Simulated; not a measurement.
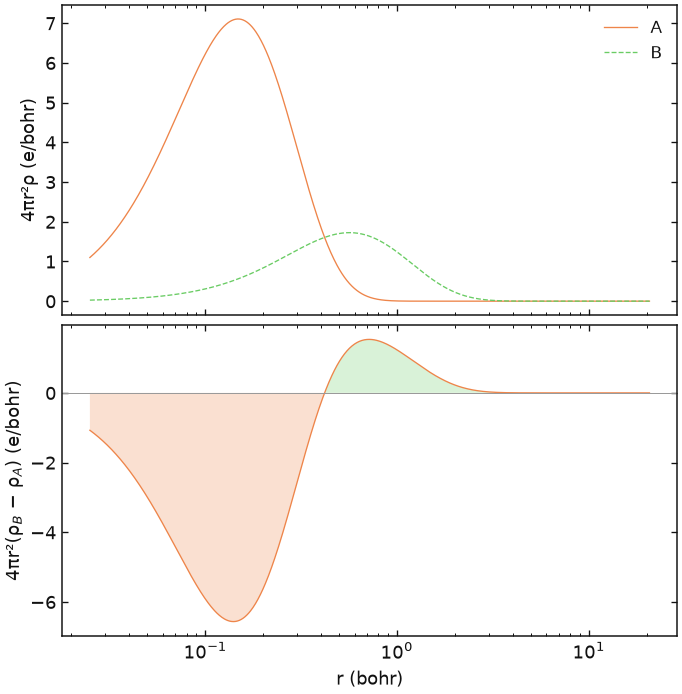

Two nuclei with the same 2 electrons, 1s2, were computed: He; N⁵⁺. Computed with the in-house radial solver: non-relativistic Kohn-Sham, LB94 model potential, spin-unpolarised, spherical densities, point nucleus.

The plot shows both radial densities and the radial density of run B less that of run A; on the logarithmic r axis, areas aren't charges.

Assign A and B and describe the change of the density.

Answer. A is N⁵⁺; B is He. B holds 1.5 electrons more than A where the difference is positive (most at r = 0.72 bohr) and 1.5 electrons fewer where it is negative (most at r = 0.14 bohr), with no net change. The larger nuclear charge draws every shell in.

Time and hardware: of two timed runs behind this, the shorter took 0.17 s of wall time and the longer 4.3 s, on one thread (processor not recorded).
